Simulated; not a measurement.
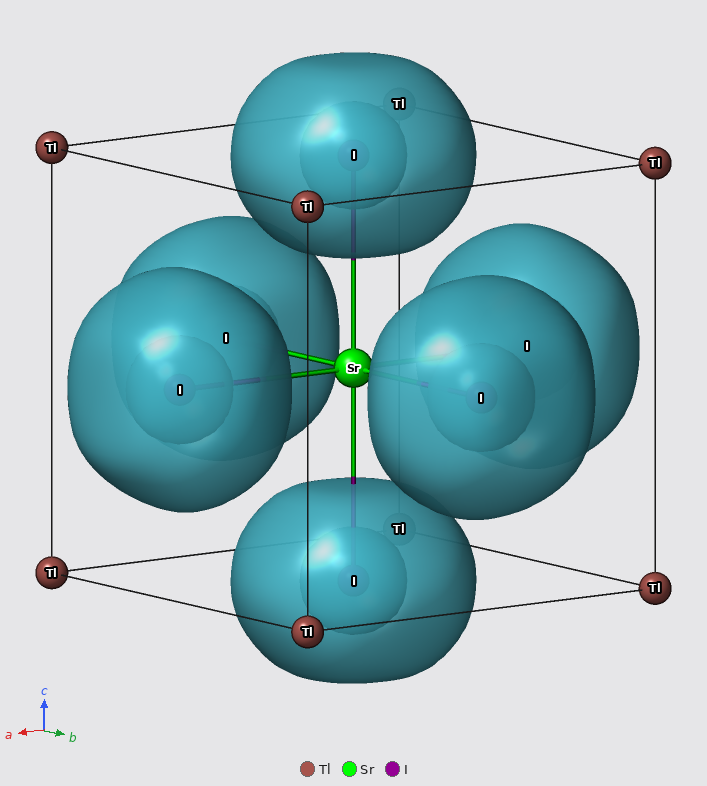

SrTlI$_{3}$. Isosurface of the electron localisation function at 0.6 (cyan), seen at an oblique angle. Only the valence region is drawn (cores and ρ < 0.01 e/Å³ removed). Sticks mark near contacts.

Space group Pm-3m; started from the cubic perovskite prototype, which need not be the ambient phase.

Level of theory: DFT, r2SCAN, plane waves, PAW.

In a PAW calculation such maps are meaningful between the atoms, not at the nuclei.

```yaml
crystal:
  lattice:
    - [6.36064, 0.00000, 0.00000]
    - [0.00000, 6.36064, 0.00000]
    - [0.00000, 0.00000, 6.36064]
  atoms:
    - { symbol: Tl, position: [0.00000, 0.00000, 0.00000] }
    - { symbol: Sr, position: [0.50000, 0.50000, 0.50000] }
    - { symbol: I, position: [0.50000, 0.50000, 0.00000] }
    - { symbol: I, position: [0.50000, 0.00000, 0.50000] }
    - { symbol: I, position: [0.00000, 0.50000, 0.50000] }
```

Describe the localisation domains.

The ELF exceeds this value in three regions wrapped around I (the valence shell of each), counted in one cell of 5 atoms. Regions shared between cells count once.

Values along some short contacts:
Sr–I (3.18 Å): the ELF peaks at about 0.80 in the valence shell of I, 1.3 Å from its nucleus, and drops to about 0.10 between the two atoms; a largely ionic contact. Tl–I (4.50 Å): the ELF peaks at about 0.80 in the valence shell of I, 1.3 Å from its nucleus, and drops to about 0 between the two atoms.

Timing: the r2SCAN single point behind this (5 atoms in its input) took 5.8 s of wall time on 4 threads of Arm Neoverse V1, with a peak memory of 1.1 GiB. The command was `dft run input.yaml --threads 4 --pin off --max-ram 4608MiB --backend cpu --events-out ev --progress --plain --runs-dir out`. The host was shared, and the program was a development build.
